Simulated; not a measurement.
# Monolayer ZnSe (honeycomb type, a generated structure) with one Se vacancy in a 2 × 2 cell: simulated STM

The task: relax monolayer ZnSe (honeycomb type, a generated structure) with one Se vacancy in a 2 × 2 cell and compute the vacuum tail of its states by energy, as an STM tip samples it.

Program: an electronic-structure code. Level of theory: DFT PBE+D3(BJ), scalar-relativistic, plane waves, PAW. These are calculated values, not measurements.

### 1 The system as given

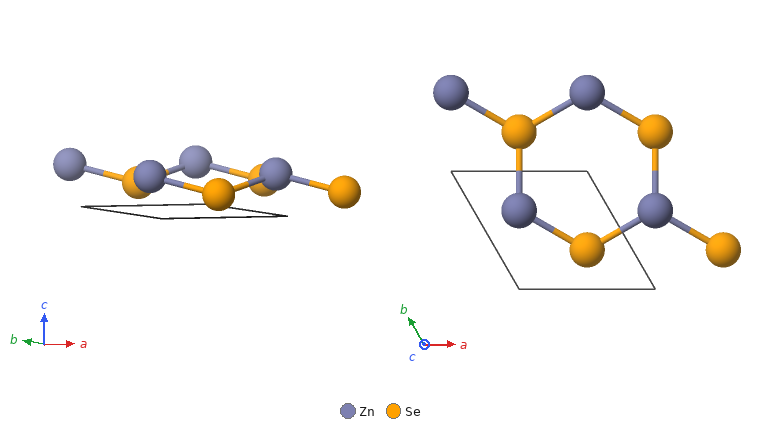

Start, viewed from the side (left, normal up) and from above (right); zinc blue, selenium orange; 2×2 surface cells, with atoms on the cell's edges repeated; the outline under the slab is one cell, and the vacuum is left out.

As a file:

```xyz
2
Lattice="4.1069 0.0000 0.0000 -2.0534 3.5567 0.0000 0.0000 0.0000 20.4840" Properties=species:S:1:pos:R:3 pbc="T T T"
Zn    0.0000    2.3711   10.4840
Se    2.0534    1.1856   10.0000
```

Free-standing sheet.

### 2 Relaxing the sheet and its cell in the plane

File input.yaml:

```yaml
crystal:
  lattice:
    - [4.10687619, 0.0, 0.0]
    - [-2.05343809, 3.55665911, 0.0]
    - [0.0, 0.0, 20.4839998432]
  atoms:
    - { symbol: Zn, position: [0.33333333, 0.66666667, 0.5118140951] }
    - { symbol: Se, position: [0.66666667, 0.33333333, 0.4881859049] }
basis:
  ecutwfc: 420.0
  fft_grid_basis: typed
kpoints:
  mp_grid: { grid: [9, 9, 1] }
hamiltonian:
  xc: pbe
  dispersion: d3bj
  pseudopotentials: { kind: paw }
scf:
  occupations: { method: gaussian, width: 0.05 }
output:
  forces: true
  eigenvalues: true
  stress: true
efield:
  axis: 3
  dipole_correction: true
  ramp_width: 0.04
relax:
  adjacent_minimum: "off"
  f_tol: 0.02
  max_steps: 60
  cell: { fix: [c, alpha, beta], stress_tol: 0.05 }
```

Command:

```
> dft run input.yaml --threads 4 --pin off --max-ram 8847MiB --backend cpu --events-out ev --progress --plain --runs-dir out
```

What it wrote:

```text
Warning: RAYON_NUM_THREADS=4 ignored (pool sized by the plan → 4); use --threads N
Engine: dft, x86_64-unknown-linux-gnu
Pseudopotentials: kind: paw
Pseudopotential: Zn, paw, valence charge 12, recommended cutoff 420 eV (normal), Zn.paw
Pseudopotential: Se, paw, valence charge 16, recommended cutoff 420 eV (normal), Se.paw
Functional definition: PBE
  parameter kappa = 0.804
  parameter beta = 0.06672455060314922
  exchange = pbe_x(kappa = kappa, mu = beta*pi^2/3)
  correlation = pbe_c(beta = beta)
Crystal: 2 atoms, lattice volume = 299.205 Å³
Basis set: ecut = 420 eV, 5781 PW (Γ), exchange–correlation on 60×60×288 points (8 copies of the dense FFT grid, shifted against one another)
Bands: 18, of which v1, the nominal top of the filled ones, is band 14 counted from 1 (13 counted from 0)
Symmetry: 6 space group operations
Space group: P3m1 (ITA 156), of the structure as read, at distance tolerance 6.7e-5 Å
k-points: 12 of 81 (time reversal used)
Non-local potential: Zn, projectors of the file, l = 0: 2, l = 1: 2, l = 2: 3, l = 3: 1
Non-local potential: Se, projectors of the file, l = 0: 2, l = 1: 2, l = 2: 3, l = 3: 1
PAW form: soft (Blöchl's): semilocal exchange-correlation on the pseudo side does not see the compensation charge
PAW one-centre angular grid: Zn, 590 points (default); XC on 64 Gauss nodes
PAW one-centre angular grid: Se, 590 points (default); XC on 64 Gauss nodes
Initial density: superposition of atomic densities (neutral atoms: chi_scale 0, normalization atom), corrected by the library's trained network
Initial wavefunctions: pseudopotential atomic-orbital guess
Functional: x = pbe(κ = 0.804, μ = 0.2195149727645171), c = pbe(β = 0.06672455060314922)
SCF iter   1: F=—  HF=-8789.282045 eV  |F-HF|=—  |Δ(HF+E_count)|=         —  Δρ=1.11e-3  dr2=7.77e-3  ethr=1.77e-3  p=0.100 e·Å  D=6.04e-2 V/Å  ΔV_dip=-1.24 eV  dr2_dipole=8.87e-4  V_vac-E_F(+/−)=4.21/5.45 eV  ⟨swp⟩=7.0  Hψ=1254  notcnv=0
efield: sawtooth ramp at fractional position 0.9800 (placed from the atoms, in the widest stretch of the axis that holds none; the zero of the levels goes with the place), width 0.0400; the density the first Hamiltonian is built on has a dipole p = 0.100 e·Å; the dipole correction subtracts the counter field D = 6.04e-2 V/Å, which shifts the + side's vacuum level by -1.24 eV against the − side's; the planar-averaged density in the ramp window peaks in size at 3.7e-6 e/Å³
preconditioner: auto → Resta (q_TF=auto, 1.838 Å⁻¹)  ε∞=1.7  [insulator: Δε(μ)=1.780 eV  Ē_g=10.546 eV  σ=0.050 eV  W_gap=1.00  n_scr=28 (ndim 8)  ℏωp=9.1 eV  f_vac=0.788  D(μ)=0.00/eV (n_scr^D=0)  ε∞_Penn≈1.7  vacuum switching on, ρ_ref=8.1e-3 e/Å³]
SCF iter   2: F=—  HF=-8789.280877 eV  |F-HF|=—  |Δ(HF+E_count)|=   1.17e-3  Δρ=5.00e-4  dr2=9.59e-4  ethr=2.78e-5  p=0.082 e·Å  D=4.98e-2 V/Å  ΔV_dip=-1.02 eV  dr2_dipole=1.51e-5  V_vac-E_F(+/−)=4.34/5.36 eV  ⟨swp⟩=2.9  Hψ=465  notcnv=0
SCF iter   3: F=—  HF=-8789.280933 eV  |F-HF|=—  |Δ(HF+E_count)|=   5.65e-5  Δρ=2.44e-4  dr2=1.95e-4  ethr=3.43e-6  p=0.084 e·Å  D=5.07e-2 V/Å  ΔV_dip=-1.04 eV  dr2_dipole=1.36e-5  V_vac-E_F(+/−)=4.33/5.37 eV  ⟨swp⟩=2.0  Hψ=351  notcnv=0
SCF iter   4: F=—  HF=-8789.281025 eV  |F-HF|=—  |Δ(HF+E_count)|=   9.16e-5  Δρ=1.47e-4  dr2=5.71e-5  ethr=6.97e-7  p=0.082 e·Å  D=4.96e-2 V/Å  ΔV_dip=-1.02 eV  dr2_dipole=4.39e-6  V_vac-E_F(+/−)=4.34/5.35 eV  ⟨swp⟩=2.0  Hψ=322  notcnv=0
SCF iter   5: F=—  HF=-8789.281067 eV  |F-HF|=—  |Δ(HF+E_count)|=   4.22e-5  Δρ=3.88e-5  dr2=4.69e-6  ethr=2.04e-7  p=0.081 e·Å  D=4.87e-2 V/Å  ΔV_dip=-1.00 eV  dr2_dipole=6.30e-9  V_vac-E_F(+/−)=4.35/5.34 eV  ⟨swp⟩=2.0  Hψ=320  notcnv=0
SCF iter   6: F=—  HF=-8789.281073 eV  |F-HF|=—  |Δ(HF+E_count)|=   5.82e-6  Δρ=8.39e-6  dr2=3.75e-7  ethr=1.68e-8  p=0.080 e·Å  D=4.85e-2 V/Å  ΔV_dip=-0.99 eV  dr2_dipole=2.69e-8  V_vac-E_F(+/−)=4.35/5.34 eV  ⟨swp⟩=2.0  Hψ=324  notcnv=0
iter 7 did not close the SCF: its close was put off until two iterations running show no level that it waits for move by more than its bar (scf_convergence_deferred on its scf_iter line)
SCF iter   7: F=-8789.281073 eV  HF=-8789.281073 eV  |F-HF|=6.87e-8  |Δ(HF+E_count)|=   3.29e-7  Δρ=2.45e-6  dr2=2.15e-8  ethr=3.57e-10  p=0.080 e·Å  D=4.85e-2 V/Å  ΔV_dip=-0.99 eV  dr2_dipole=6.15e-10  V_vac-E_F(+/−)=4.35/5.34 eV  ⟨swp⟩=9.8  Hψ=1172  notcnv=0
SCF iter   8: F=-8789.281073 eV  HF=-8789.281073 eV  |F-HF|=4.05e-9  |Δ(HF+E_count)|=   7.19e-8  Δρ=6.93e-7  dr2=1.86e-9  ethr=7.68e-11  p=0.080 e·Å  D=4.84e-2 V/Å  ΔV_dip=-0.99 eV  dr2_dipole=2.73e-13  V_vac-E_F(+/−)=4.35/5.34 eV  ⟨swp⟩=4.4  Hψ=935  notcnv=0
SCF 1 converged in 8 iterations: F = -8789.281073 eV  dr2 = 1.86e-9
relax step   1: F+E_penalty+E_count = -8789.28107341 eV  Δ(F+E_penalty+E_count) = +0.000e0 eV  max|allowed force component| = 3.055e-1 eV/Å  Δτ_max = 0.0000 Å  P = -0.448 GPa  Ω = 299.205 Å³  fix = [c, alpha, beta]  reactions: c -0.079 GPa  (8 SCF iters, dr2 threshold 1.00e-7 eV, accepted)
[... 13 lines left out ...]
relax step   2: F+E_penalty+E_count = -8789.30981533 eV  Δ(F+E_penalty+E_count) = -2.874e-2 eV  max|allowed force component| = 1.562e-1 eV/Å  Δτ_max = 0.0347 Å  P = -0.217 GPa  Ω = 294.914 Å³  energy of the carried Pulay correction = +2.025e-4 eV  fix = [c, alpha, beta]  reactions: c -0.035 GPa  (6 SCF iters, dr2 threshold 2.00e-7 eV, accepted)
[... 12 lines left out ...]
relax step   3: F+E_penalty+E_count = -8789.32034789 eV  Δ(F+E_penalty+E_count) = -1.053e-2 eV  max|allowed force component| = 3.750e-2 eV/Å  Δτ_max = 0.0373 Å  P = +0.020 GPa  Ω = 291.069 Å³  energy of the carried Pulay correction = +3.865e-4 eV  fix = [c, alpha, beta]  reactions: c -0.007 GPa  (6 SCF iters, dr2 threshold 2.00e-7 eV, accepted)
[... 12 lines left out ...]
relax step   4: F+E_penalty+E_count = -8789.31928167 eV  Δ(F+E_penalty+E_count) = +1.066e-3 eV  max|allowed force component| = 1.114e-2 eV/Å  Δτ_max = 0.0970 Å  P = -0.088 GPa  Ω = 296.675 Å³  energy of the carried Pulay correction = +1.191e-4 eV  fix = [c, alpha, beta]  (7 SCF iters, dr2 threshold 8.79e-8 eV, rejected (line search))
[... 19 lines left out ...]
relax step   5: F+E_penalty+E_count = -8789.32177341 eV  Δ(F+E_penalty+E_count) = -1.426e-3 eV  max|allowed force component| = 4.329e-3 eV/Å  Δτ_max = 0.0328 Å  P = +0.007 GPa  Ω = 292.695 Å³  energy of the carried Pulay correction = +3.084e-4 eV  fix = [c, alpha, beta]  reactions: c -0.001 GPa  (11 SCF iters, accepted)
[... 13 lines left out ...]
relax step   6: F+E_penalty+E_count = -8789.32144425 eV  Δ(F+E_penalty+E_count) = +3.292e-4 eV  max|allowed force component| = 4.298e-3 eV/Å  Δτ_max = 0.0000 Å  P = +0.007 GPa  Ω = 292.695 Å³  fix = [c, alpha, beta]  reactions: c -0.001 GPa  stress off target by 1.10e-2 GPa on what of the cell is left free  SCF on the basis re-selected at this cell (its energy is not comparable with the rows above)  (7 SCF iters)
basis re-selected at this cell: Δ(F+E_penalty+E_count) = +3.292e-4 eV, ΔP = +0.000 GPa vs the last step (what re-selecting the basis moved, of the pressure what is left beyond the Pulay correction that the steps carried, after the strain that the cell walked since its last selection, with what the two solves' SCF thresholds leave and, on support functions, any second-order correction that the steps lacked; it is no measure of the basis error at this ecutwfc). This SCF's stress stands 1.10e-2 GPa from its target on what of the cell is left free (relax.cell.stress_tol is 5.00e-2 GPa) and its largest allowed force component is 4.30e-3 eV/Å (relax.f_tol is 2.00e-2 eV/Å): within both
SCF converged after 7 iterations
Free energy (F): -8789.321444 eV
Harris-Foulkes:  -8789.321444 eV  (|F-HF|=2.00e-11)
Internal energy: -8789.321444 eV  (E = F + TS)
E sigma→0 (E₀):  -8789.321444 eV
Fermi energy:    -3.042757 eV
Dipole field:    D = 0.028142 V/Å  (p = 0.045521 e·Å, saw-weighted, corrected)
Work function:   Φ+ = 4.6435 eV   Φ− = 5.2200 eV
Levels:          The Fermi level and band energies are counted from a zero that moves with the ramp; work functions are not
--- Per-component energies (eV) ---
  E_band       = -667.847170
  E_kinetic    = 248.987208
  E_local      = -18355.683352  (includes V_loc(G=0)·N_el)
  E_nonlocal   = 17.995258
  E_hartree    = 8873.675754
  E_xc         = -240.657037
  E_vxc        = -149.032549  (∫ρ·V_xc dr)
  E_paw        = -3738.968984  (= ΣΔE_a)
  E_vpaw       = -177.480975  (= ΣTr[D̂ρ^β])
  E_aug_tail   = -0.000993  (compensation charges beyond the density's cutoff)
  E_efield     = 0.000641  (sawtooth field / dipole correction)
  E_vefield    = 0.016727  (∫n·V_field dr)
  E_ewald      = 4405.602500
  E_disp       = -0.272438  (pairwise vdW)
  E_smearing   = -0.000000  (= −TS)
  E_closure    = 0.000000  (closes the sum)
  Σ components = -8789.321444   (vs F -8789.321444, Δ=0.00e0)
--- Forces (eV/Å), atoms counted from 1 ---
  atom   1  Zn    -0.00000000    -0.00000000    -0.00429494
  atom   2  Se     0.00000000     0.00000000     0.00430092
  max |Σ_I F_I| component: 5.98e-6 eV/Å
--- Stress (GPa, compression-positive) ---
        0.011022       0.000000      -0.000000
        0.000000       0.011022       0.000000
       -0.000000      -0.000000      -0.001360
  P = ⅓ Tr σ = 0.0069 GPa (0.069 kbar)
--- Band table (eV; the first three rows and the last of 12) ---
  k-point 0: bands = ["-50.2589", "-50.2589", "-50.1609", "-50.1609", "-50.1344", "-16.2315", "-10.3208", "-10.3208", "-9.8821", "-9.8821", "-9.8169", "-5.5208", "-3.9901", "-3.9901", "-2.0964", "0.9336", "1.7674", "1.9789"]
  k-point 1: bands = ["-50.2589", "-50.2589", "-50.1609", "-50.1609", "-50.1344", "-16.1698", "-10.3188", "-10.2947", "-9.8967", "-9.8831", "-9.8079", "-5.4492", "-4.8470", "-4.1875", "-1.2926", "1.0700", "1.8611", "2.1122"]
  k-point 2: bands = ["-50.2590", "-50.2588", "-50.1610", "-50.1609", "-50.1344", "-16.0056", "-10.2989", "-10.2256", "-9.9281", "-9.8853", "-9.7883", "-6.2874", "-5.0419", "-4.6321", "-0.4694", "1.1981", "2.0167", "2.4324"]
  k-point 11: bands = ["-50.2589", "-50.2589", "-50.1610", "-50.1610", "-50.1342", "-15.5610", "-10.1329", "-10.0324", "-9.9711", "-9.9120", "-9.5966", "-8.0584", "-6.7763", "-4.0664", "0.2106", "2.5687", "3.0384", "4.2385"]
--- Relaxed structure (5 steps of the walk, 4 accepted, 1 SCFs on fresh bases) ---
  F+E_penalty+E_count = -8789.32144425 eV   max|allowed force component| = 4.298e-3 eV/Å   (the final SCF, on the basis selected at the relaxed cell)
  cell:  # Å, volume = 292.6949 Å³
    - [4.061952752269051, -2.8551744012499356e-9, -1.5143931285276566e-81]
    - [-2.030976373661872, 3.5177542738647043, 4.6463350207342736e-82]
    - [-7.553387825743957e-81, -1.684969381428721e-81, 20.4839998432]
  atoms:
    - { symbol: Zn, position: [0.3333333333333335, 0.6666666666666667, 0.5066983615824795] }
    - { symbol: Se, position: [0.6666666666666667, 0.3333333333333333, 0.4933016384175205] }
```

Wall time 4.9 s (4 threads of AMD EPYC 9R45 (Zen 5), shared host); peak memory 0.64 GiB.

Relaxation path:

```
step  energy from step 1 (eV/cell)  largest force component (eV/Å)
   1                        0.0000                          0.3055
   2                       -0.0287                          0.1562
   3                       -0.0393                          0.0375
   4                       -0.0382                          0.0111
   5                       -0.0407                          0.0043
   6                       -0.0404                          0.0043
```

Step 1 is the start. Step 6 repeats the geometry before it on a plane-wave basis chosen anew for that cell, so its energy need not be comparable with the rows above. Step 4 was tried and not accepted.

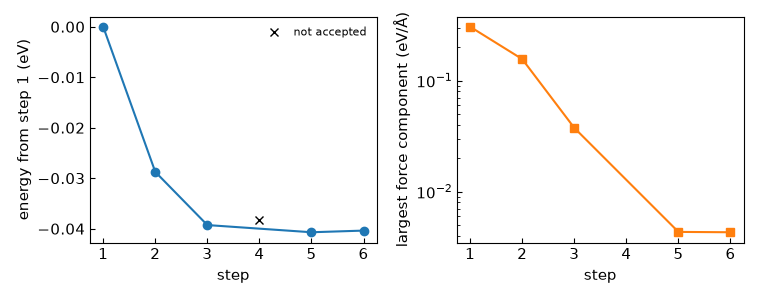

Energy and largest force along the relaxation.

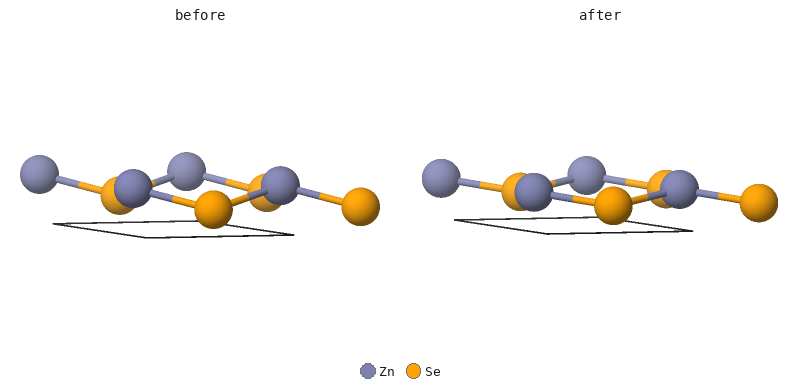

The structure before (left) and after (right) the relaxation, drawn at the same scale.

|  | before | after | change |
| --- | --- | --- | --- |
| a (Å) | 4.107 | 4.062 | -1.1 % |
| b (Å) | 4.107 | 4.062 | -1.1 % |
| γ (°) | 120.00 | 120.00 | +0.0 % |
| thickness between outer atoms (Å) | 0.484 | 0.274 | -43.3 % |

The cell repeats along c, and a dipole correction in the vacuum removes the field between the copies.

This gives gap on the mesh 1.89 eV; dipole along +c 0.046 e·Å per cell.

### 3 The cell for the images

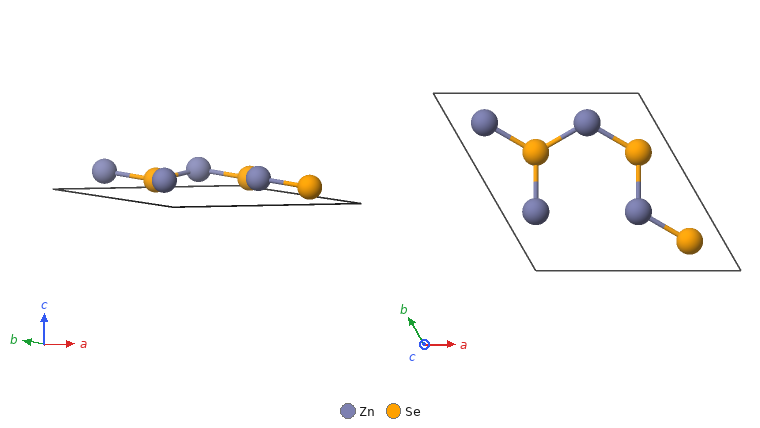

Se vacancy before relaxation, seen from the side (left, normal up) and from above (right); zinc blue, selenium orange. 1×1 surface cells are drawn, with atoms on the cell's edges repeated; the outline under the slab is one cell, and the vacuum is left out.

(Part 1 of 3 ends here.)
